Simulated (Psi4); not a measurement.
**Single-point calculation of CH$_{4}$F$_{2}$OSi (charge −1)**

The run: single-point calculation of CH$_{4}$F$_{2}$OSi, charge −1, multiplicity 2. Method and program: wB97X-D/def2-SVPD, UKS (Psi4 1.11).

The geometry was optimised with wB97X-D/def2-SVPD.

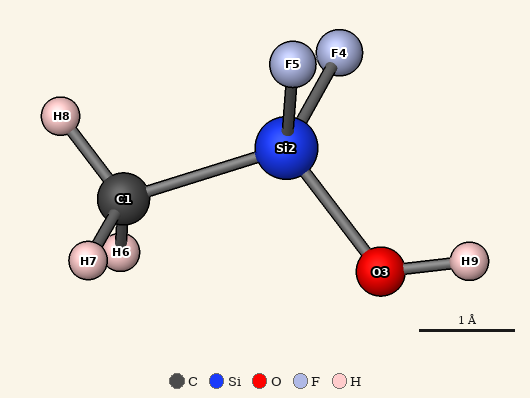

*The structure as given in the input (ball-and-stick view, seen at a tilt; atoms are numbered from 1 in the order of the input).*

Bond lengths as drawn: C–H 1.10 Å, C–Si 1.83 Å, F–Si 1.62 Å, H–O 0.96 Å and O–Si 1.64 Å.

**Input (ch4f2osi.inp)**
```
memory 1600 mb

molecule geom {
  -1 2
  C     -1.200429     0.341143    -0.156960
  Si     0.570799    -0.128916    -0.187290
  O      1.095456    -0.485740     1.326533
  F      0.826746    -1.397197    -1.169795
  F      1.484072     1.056863    -0.819147
  H     -1.806543    -0.484893     0.239045
  H     -1.349729     1.220617     0.483941
  H     -1.550232     0.580333    -1.170260
  H      2.002546    -0.750984     1.484966
  units angstrom
  symmetry c1
}

set reference uks

e, wfn = energy('wb97x-d/def2-SVPD', return_wfn=True)
```

Hardware: 1 thread of AMD EPYC (Zen 3), 192 GiB of memory available, shared host.

Launch command:
```bash
psi4 -n 1 ch4f2osi.inp ch4f2osi.out
```

**What the program printed**
```
Psi4 1.11 release

   => Loading Basis Set <=

    Name: DEF2-SVPD
    Role: ORBITAL
    Keyword: BASIS

   => WB97X-D: Empirical Dispersion <=

    Chai and Head-Gordon Dispersion Correction

        s6 =       1.000000

         ---------------------------------------------------------
                                   SCF
                              UKS Reference
                        1 Threads,   1525 MiB Core
         ---------------------------------------------------------

  ==> Geometry <==

    Molecular point group: c1
    Full point group: C1

    Geometry (in Angstrom), charge = -1, multiplicity = 2:

       Center              X                  Y                   Z               Mass
    ------------   -----------------  -----------------  -----------------  -----------------
         C           -1.815352944250     0.475618940422     0.074126312373    12.000000000000
         SI          -0.044124944250     0.005559940422     0.043796312373    27.976926534650
         O            0.480532055750    -0.351264059578     1.557619312373    15.994914619570
         F            0.211822055750    -1.262721059578    -0.938708687627    18.998403162730
         F            0.869148055750     1.191338940422    -0.588060687627    18.998403162730
         H           -2.421466944250    -0.350417059578     0.470131312373     1.007825032230
         H           -1.964652944250     1.355092940422     0.715027312373     1.007825032230
         H           -2.165155944250     0.714808940422    -0.939173687627     1.007825032230
         H            1.387622055750    -0.616508059578     1.716052312373     1.007825032230

  Running in c1 symmetry.

  Rotational constants: A =      0.12889  B =      0.12049  C =      0.11827 [cm^-1]
  Rotational constants: A =   3864.06720  B =   3612.31203  C =   3545.75291 [MHz]
  Nuclear repulsion =  259.830433788446840

  Charge       = -1
  Multiplicity = 2
  Electrons    = 51
  Nalpha       = 26
  Nbeta        = 25

  ==> Algorithm <==

  SCF Algorithm Type is DF.
  DIIS enabled.
  MOM disabled.
  Fractional occupation disabled.
  Guess Type is SAD.
  Energy threshold   = 1.00e-06
  Density threshold  = 1.00e-06
  Integral threshold = 1.00e-12

  ==> Primary Basis <==

  Basis Set: DEF2-SVPD
    Blend: DEF2-SVPD
    Number of shells: 61
    Number of basis functions: 145
    Number of Cartesian functions: 155
    Spherical Harmonics?: true
    Max angular momentum: 2

  ==> DFT Potential <==

   => LibXC <=

    Version 7.1.2

   => Composite Functional: WB97X-D <=

    wB97X-D Hyb-GGA Exchange-Correlation Functional

    Deriv               =              1
    GGA                 =           TRUE
    Meta                =          FALSE

    Exchange Hybrid     =           TRUE
    MP2 Hybrid          =          FALSE

   => Exchange-Correlation Functionals <=

    1.0000   wB97X-D range-separated functional

   => Exact (HF) Exchange <=

    0.7780            HF,LR [omega = 0.2000]
    0.2220               HF

   => LibXC Density Thresholds  <==

    XC_HYB_GGA_XC_WB97X_D:  1.00E-14

   => Molecular Quadrature <=

    Radial Scheme          =       TREUTLER
    Pruning Scheme         =           NONE
    Nuclear Scheme         =       TREUTLER

    Blocking Scheme        =         OCTREE
    BS radius alpha        =              1
    Pruning alpha          =              1
    Radial Points          =             75
    Spherical Points       =            302
    Total Points           =         195101
    Total Blocks           =           1489
    Max Points             =            255
    Max Functions          =            143
    Weights Tolerance      =       1.00E-15

   => Loading Basis Set <=

    Name: (DEF2-SVPD AUX)
    Role: JKFIT
    Keyword: DF_BASIS_SCF

  ==> Integral Setup <==

  DFHelper Memory: AOs need 0.243 GiB; user supplied 0.444 GiB.
  SCF_SUBTYPE=INCORE selected. In-core MEM_DF algorithm will be used.
  Using in-core AOs.

  ==> MemDFJK: Density-Fitted J/K Matrices <==

    J tasked:                   Yes
    K tasked:                   Yes
    wK tasked:                  Yes
    Omega:                2.000E-01
    Memory [MiB]:               454
    Algorithm:                 Core
    Schwarz Cutoff:           1E-12
    Mask sparsity (%):       0.2663
    Fitting Condition:        1E-10

   => Auxiliary Basis Set <=

  Basis Set: (DEF2-SVPD AUX)
    Blend: DEF2-UNIVERSAL-JKFIT
    Number of shells: 162
    Number of basis functions: 506
    Number of Cartesian functions: 603
    Spherical Harmonics?: true
    Max angular momentum: 4

  Cached 100.0% of DFT collocation blocks in 0.674 [GiB].

  Minimum eigenvalue in the overlap matrix is 4.3819821973E-04.
  Reciprocal condition number of the overlap matrix is 4.6907624154E-05.
    Using symmetric orthogonalization.

  ==> Pre-Iterations <==

  SCF Guess: Superposition of Atomic Densities via on-the-fly atomic UHF (no occupation information).

   -------------------------
    Irrep   Nso     Nmo
   -------------------------
     A        145     145
   -------------------------
    Total     145     145
   -------------------------

  ==> Iterations <==

                           Total Energy        Delta E     RMS |[F,P]|

   @DF-UKS iter SAD:  -603.87632916093673   -6.03876e+02   0.00000e+00
   @DF-UKS iter   1:  -604.22562317974121   -3.49294e-01   6.63838e-03 DIIS/ADIIS
   @DF-UKS iter   2:  -604.18503169968506    4.05915e-02   7.68743e-03 DIIS/ADIIS
   @DF-UKS iter   3:  -604.63926255339777   -4.54231e-01   8.25290e-04 DIIS/ADIIS
   @DF-UKS iter   4:  -604.64693082929944   -7.66828e-03   3.24210e-04 DIIS/ADIIS
   @DF-UKS iter   5:  -604.64924077842022   -2.30995e-03   1.16985e-04 DIIS/ADIIS
   @DF-UKS iter   6:  -604.64976872872603   -5.27950e-04   6.78767e-05 DIIS
   @DF-UKS iter   7:  -604.65002740261161   -2.58674e-04   2.30875e-05 DIIS
   @DF-UKS iter   8:  -604.65009172057250   -6.43180e-05   1.14353e-05 DIIS
   @DF-UKS iter   9:  -604.65011197054162   -2.02500e-05   7.88050e-06 DIIS
   @DF-UKS iter  10:  -604.65012942940359   -1.74589e-05   5.23807e-06 DIIS
   @DF-UKS iter  11:  -604.65014063322815   -1.12038e-05   2.82406e-06 DIIS
   @DF-UKS iter  12:  -604.65014318879389   -2.55557e-06   1.13313e-06 DIIS
   @DF-UKS iter  13:  -604.65014349499995   -3.06206e-07   5.95176e-07 DIIS
  Energy and wave function converged.

  ==> Post-Iterations <==

   Electrons on quadrature grid:
      Nalpha   =   25.9999859718 ; deviation = -1.403e-05
      Nbeta    =   25.0000067237 ; deviation = 6.724e-06
      Ntotal   =   50.9999926955 ; deviation = -7.304e-06

   @Spin Contamination Metric:   5.172074386E-04
   @S^2 Expected:                7.500000000E-01
   @S^2 Observed:                7.505172074E-01
   @S   Expected:                5.000000000E-01
   @S   Observed:                5.000000000E-01

    Orbital Energies [Eh]
    ---------------------

    Alpha Occupied:

       1A    -66.212714     2A    -24.659513     3A    -24.659479
       4A    -19.098193     5A    -10.161546     6A     -5.325346
       7A     -3.676052     8A     -3.675109     9A     -3.671794
      10A     -1.125291    11A     -1.105580    12A     -0.928908
      13A     -0.673953    14A     -0.506653    15A     -0.452685
      16A     -0.431503    17A     -0.400650    18A     -0.384809
      19A     -0.376603    20A     -0.364850    21A     -0.361676
      22A     -0.345914    23A     -0.299358    24A     -0.289588
      25A     -0.260887    26A      0.058164

    Alpha Virtual:

      27A      0.202937    28A      0.240118    29A      0.256589
      30A      0.272260    31A      0.281770    32A      0.283703
      33A      0.311156    34A      0.320861    35A      0.323425
      36A      0.329349    37A      0.335713    38A      0.347323
      39A      0.363306    40A      0.366654    41A      0.382614
      42A      0.400734    43A      0.428326    44A      0.430227
      45A      0.439347    46A      0.453729    47A      0.475095
      48A      0.482269    49A      0.491766    50A      0.505842
      51A      0.509605    52A      0.528166    53A      0.533107
      54A      0.542368    55A      0.550449    56A      0.556554
      57A      0.564185    58A      0.578115    59A      0.602763
      60A      0.609551    61A      0.628695    62A      0.632710
      63A      0.641813    64A      0.644134    65A      0.664056
      66A      0.691971    67A      0.693051    68A      0.709137
      69A      0.718424    70A      0.760454    71A      0.814470
      72A      0.821984    73A      0.844346    74A      0.845938
      75A      0.863080    76A      0.877105    77A      0.896390
      78A      0.929375    79A      0.938832    80A      0.946265
      81A      0.966204    82A      0.979555    83A      0.995550
      84A      1.014791    85A      1.066626    86A      1.078569
      87A      1.110251    88A      1.112819    89A      1.155532
      90A      1.162207    91A      1.206412    92A      1.210084
      93A      1.218276    94A      1.239696    95A      1.246683
      96A      1.270005    97A      1.290913    98A      1.333638
      99A      1.335687   100A      1.377076   101A      1.435281
     102A      1.582466   103A      1.673677   104A      1.719066
     105A      1.810434   106A      1.835280   107A      1.858680
     108A      1.871193   109A      1.876081   110A      1.911857
     111A      2.002064   112A      2.049864   113A      2.064021
     114A      2.104333   115A      2.128931   116A      2.159955
     117A      2.163143   118A      2.255408   119A      2.260513
     120A      2.276172   121A      2.334958   122A      2.348939
     123A      2.451685   124A      2.562485   125A      2.591958
     126A      2.726019   127A      2.729841   128A      3.002000
     129A      3.141682   130A      3.192284   131A      3.276006
     132A      3.276306   133A      3.287579   134A      3.453003
     135A      3.594045   136A      3.606037   137A      3.607683
     138A      3.633019   139A      3.642318   140A      3.650139
     141A      3.651400   142A      3.656998   143A      3.780686
     144A      3.876467   145A      4.128281

    Beta Occupied:

       1A    -66.212526     2A    -24.658925     3A    -24.658891
       4A    -19.095679     5A    -10.160286     6A     -5.325102
       7A     -3.675886     8A     -3.674942     9A     -3.671593
      10A     -1.124189    11A     -1.104486    12A     -0.923997
      13A     -0.672185    14A     -0.504693    15A     -0.451099
      16A     -0.430917    17A     -0.399918    18A     -0.384119
      19A     -0.375797    20A     -0.364070    21A     -0.361125
      22A     -0.345413    23A     -0.297506    24A     -0.287611
      25A     -0.258856

    Beta Virtual:

      26A      0.193281    27A      0.239469    28A      0.264706
      29A      0.270173    30A      0.281255    31A      0.282908
      32A      0.297086    33A      0.315625    34A      0.318232
      35A      0.337315    36A      0.342457    37A      0.351284
      38A      0.359595    39A      0.375234    40A      0.383521
      41A      0.387740    42A      0.400054    43A      0.426559
      44A      0.436106    45A      0.438980    46A      0.462899
      47A      0.482697    48A      0.488395    49A      0.493123
      50A      0.508348    51A      0.514316    52A      0.532237
      53A      0.540305    54A      0.542659    55A      0.553237
      56A      0.553565    57A      0.575946    58A      0.584842
      59A      0.616931    60A      0.618924    61A      0.635428
      62A      0.647163    63A      0.650841    64A      0.662415
      65A      0.665027    66A      0.696279    67A      0.703375
      68A      0.713057    69A      0.731138    70A      0.774276
      71A      0.816105    72A      0.828070    73A      0.845735
      74A      0.846482    75A      0.864587    76A      0.879096
      77A      0.898056    78A      0.930630    79A      0.937532
      80A      0.947337    81A      0.966131    82A      0.981510
      83A      0.996928    84A      1.016680    85A      1.070446
      86A      1.081618    87A      1.111869    88A      1.114525
      89A      1.155798    90A      1.165212    91A      1.207833
      92A      1.213567    93A      1.219787    94A      1.244119
      95A      1.247573    96A      1.270621    97A      1.293144
      98A      1.334101    99A      1.336290   100A      1.376335
     101A      1.441612   102A      1.583168   103A      1.674557
     104A      1.718088   105A      1.810412   106A      1.834773
     107A      1.857677   108A      1.872268   109A      1.874917
     110A      1.913192   111A      2.002423   112A      2.048631
     113A      2.063551   114A      2.103877   115A      2.130105
     116A      2.159915   117A      2.162414   118A      2.255912
     119A      2.260903   120A      2.276674   121A      2.334918
     122A      2.348716   123A      2.452682   124A      2.562693
     125A      2.597718   126A      2.726544   127A      2.730471
     128A      3.002556   129A      3.143638   130A      3.194433
     131A      3.276741   132A      3.276826   133A      3.289871
     134A      3.454841   135A      3.594294   136A      3.606401
     137A      3.607860   138A      3.633349   139A      3.642930
     140A      3.650588   141A      3.651932   142A      3.657581
     143A      3.781390   144A      3.877042   145A      4.131725

    Final Occupation by Irrep:
              A
    DOCC [    25 ]
    SOCC [     1 ]
    NA   [    26 ]
    NB   [    25 ]

  @DF-UKS Final Energy:  -604.65014349499995

   => Energetics <=

    Nuclear Repulsion Energy =            259.8304337884468396
    One-Electron Energy =               -1362.2484872743741562
    Two-Electron Energy =                 538.5939623849872078
    DFT Exchange-Correlation Energy =     -40.8234118044829728
    Empirical Dispersion Energy =          -0.0026405895767704
    VV10 Nonlocal Energy =                  0.0000000000000000
    Total Energy =                       -604.6501434949999521

  UHF NO Occupations:
  HONO-2 :   24  A 1.9999437
  HONO-1 :   25  A 1.9998729
  HONO-0 :   26  A 1.0000000
  LUNO+0 :   27  A 0.0001271
  LUNO+1 :   28  A 0.0000563
  LUNO+2 :   29  A 0.0000336
  LUNO+3 :   30  A 0.0000221

Computation Completed

Properties will be evaluated at   0.000000,   0.000000,   0.000000 [a0]

Properties computed using the SCF density matrix

 Multipole Moments:

 ------------------------------------------------------------------------------------
     Multipole            Electronic (a.u.)      Nuclear  (a.u.)        Total (a.u.)
 ------------------------------------------------------------------------------------

 L = 1.  Multiply by 2.5417464519 to convert [e a0] to [Debye]
 Dipole X            :          4.2335958           -5.8591586           -1.6255628
 Dipole Y            :         -0.4513695            1.0997791            0.6484096
 Dipole Z            :         -4.7823778            3.2880736           -1.4943042
 Magnitude           :                                                    2.3012681

 ------------------------------------------------------------------------------------

	total time  =         37 seconds =       0.62 minutes

    Psi4 run time: 0:00:36.86
```

**Summary**

```tsv
quantity	value
outcome	converged
total energy	−604.650143 hartree
dispersion energy	−0.002641 hartree
basis functions	145
⟨S²⟩	0.751
wall time	39 s
peak memory	1.2 GiB
```

Further notes kept with the run: unbound anion.
